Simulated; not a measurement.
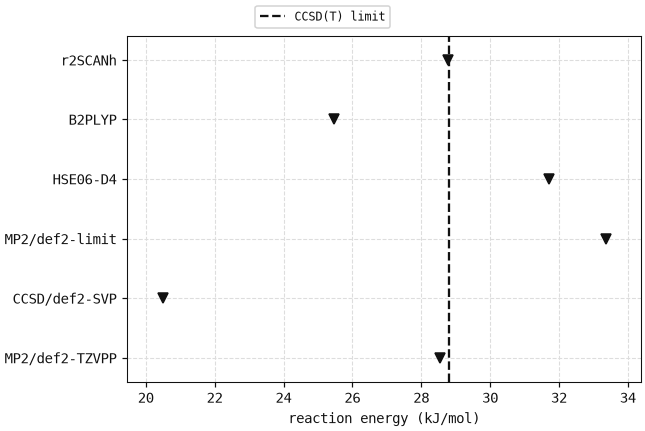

Electronic reaction energy of SiNH₃BrF (N[SiH](F)Br) + NH₃ (N) → SiN₂H₅F (N[SiH](N)F) + HBr (Br) (SMILES in brackets) at several levels (functionals in def2-TZVPP unless a basis is named), isolated molecules at PBE0-D4 triple-zeta geometries, minima by their frequencies, no zero-point or thermal terms. The line is frozen-core CCSD(T) at the basis limit (MP2 extrapolated from triple and quadruple zeta, plus CCSD(T) less MP2 in a smaller set). B2PLYP holds a correlation term that converges slowly with the basis, so part of the distance to the limit is basis error. No dispersion term is added to r2SCANh and B2PLYP. The distance of CCSD/def2-SVP and MP2/def2-TZVPP to the limit includes basis error. The limit lies 4.8 kJ/mol from CCSD(T)/def2-TZVPP, so the line itself is uncertain by a part of that.

Q: Which level comes closest to the line (CCSD(T) limit), and which misses most?

A: Closest r2SCANh (28.8 kJ/mol), against 28.8 kJ/mol; farthest CCSD/def2-SVP (20.5 kJ/mol).

Q: What range do the values span, the line included?

A: From 20.5 kJ/mol (CCSD/def2-SVP) to 33.4 kJ/mol (MP2/def2-limit).

Note: no scalar relativity up to krypton; outer-core shells are correlated without core-valence functions, which makes the correlated values less sure.
